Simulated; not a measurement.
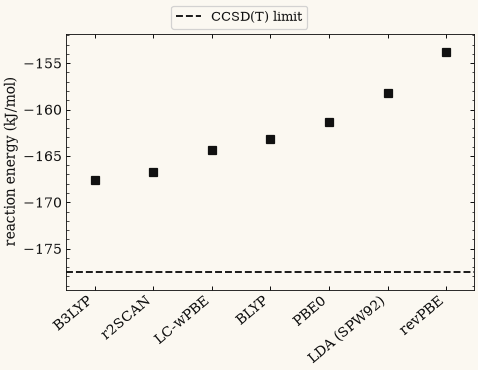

Electronic reaction energy of CH₇BOSi (CB(O)[SiH3]) + CH₄O₂S₂ (OC(O)(S)S) → CH₆OS₂Si (OC([SiH3])(S)S) + CH₅BO₂ (CB(O)O) (SMILES in brackets) at several levels (functionals in def2-TZVPP unless a basis is named), isolated molecules at PBE0-D4 triple-zeta geometries, minima by their frequencies, no zero-point or thermal terms. The line is frozen-core CCSD(T) at the basis limit (MP2 extrapolated from triple and quadruple zeta, plus CCSD(T) less MP2 in a smaller set). The limit lies 4.0 kJ/mol from CCSD(T)/def2-TZVPP, so the line itself is uncertain by a part of that.

Question: Which level comes closest to the line (CCSD(T) limit), and which misses most?

Answer: Closest B3LYP (−167.6 kJ/mol), against −177.5 kJ/mol; farthest revPBE (−153.7 kJ/mol).

Question: Give the values.

Answer:
```
        level  kJ/mol  less CCSD(T) limit
        B3LYP  −167.6                10.0
       r2SCAN  −166.7                10.8
      LC-wPBE  −164.3                13.2
         BLYP  −163.1                14.4
         PBE0  −161.4                16.2
  LDA (SPW92)  −158.3                19.3
       revPBE  −153.7                23.8
CCSD(T) limit  −177.5                 0.0
```
